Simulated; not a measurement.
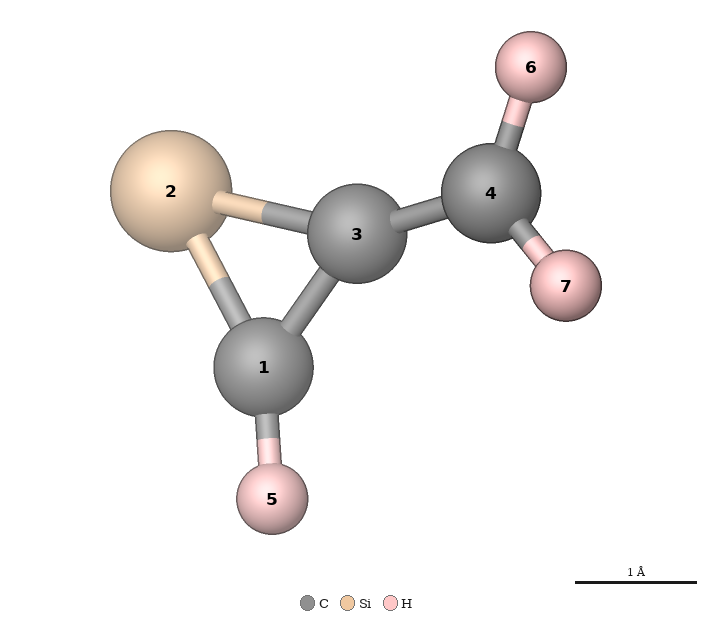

Orthographic view. Distant atoms are faded towards the background colour. State: charge −1, singlet. The geometry was computed by an optimisation with PBE-D4/def2-SVPD. No frequency run is at hand to confirm it as a minimum.

Give the geometry as a Z-matrix, atoms in numerical order, with these reference atoms: 2 to 1; 3 to 1, 2; 4 to 3, 1, 2; 5 to 1, 3, 4; 6 to 4, 3, 1; 7 to 4, 6, 3.

```
C  
Si   1   1.788
C    1   1.418   2    72.8
C    3   1.368   1   142.4   2   180.0
H    1   1.107   3   133.9   4     0.0
H    4   1.104   3   122.1   1   179.9
H    4   1.109   6   116.3   3   179.9
```

The run behind this (7 atoms in its input) took 14 s of wall time on 2 threads of Intel Xeon 6975P-C. The host was shared, and the program was a development build.
